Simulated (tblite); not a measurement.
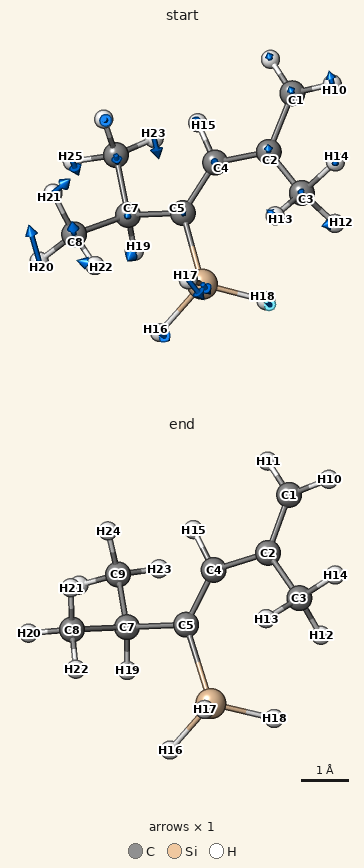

The structure of C₈H₁₆Si before (top) and after (bottom) a relaxation, at one scale. The blue arrows give the displacements, at their true length.

Style: ball-and-stick. Shown at a tilt.

Computed with GFN2-xTB geometry optimisation, gas phase in tblite 0.8.0. 

Q: What changed between the two?

A: After 123 geometry steps the energy has fallen by 22.9 kcal/mol. The largest move after the best rigid fit is that of an H atom, 0.86 Å. By element the largest moves are H 0.86 Å, Si 0.39 Å, C 0.37 Å. Some distances before and after: C–Si 1.834 → 1.891 Å, C–H 1.143 → 1.088 Å, C–C 1.299 → 1.341 Å, C–C 1.489 → 1.528 Å. Bond angles that change, for instance: C–C–C 130.8° → 121.6°, H–C–H 124.1° → 116.0°, H–C–H 115.4° → 108.2°. Among other motions, groups turn about C–C by about 30°, C–C by about 25°. Cost: 2.2 s on 1 thread of Arm Neoverse N1 (shared host).
